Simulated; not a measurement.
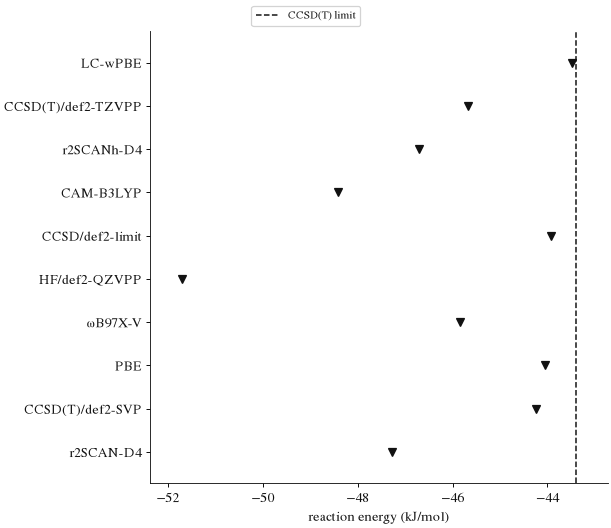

Electronic reaction energy of CH₇NSi (C[SiH2]N) + H₂O (O) → CH₆OSi (C[SiH2]O) + NH₃ (N) (SMILES in brackets) at several levels (functionals in def2-TZVPP unless a basis is named), isolated molecules at PBE0-D4 triple-zeta geometries, minima by their frequencies, no zero-point or thermal terms. The line is frozen-core CCSD(T) at the basis limit (MP2 extrapolated from triple and quadruple zeta, plus CCSD(T) less MP2 in a smaller set). No dispersion term is added to LC-wPBE, CAM-B3LYP and PBE. The distance of CCSD(T)/def2-TZVPP and CCSD(T)/def2-SVP to the limit includes basis error.

What do zero-point energy and temperature add?

Zero-point change 3.3 kJ/mol; at 298.15 K and 1 bar the CCSD(T) limit plus thermal terms gives an enthalpy of reaction of −41.3 and a free energy of −40.0 kJ/mol (harmonic PBE0-D4 modes, ideal gas).

What range do the values span, the line included?

From −51.7 kJ/mol (HF/def2-QZVPP) to −43.4 kJ/mol (CCSD(T) limit).
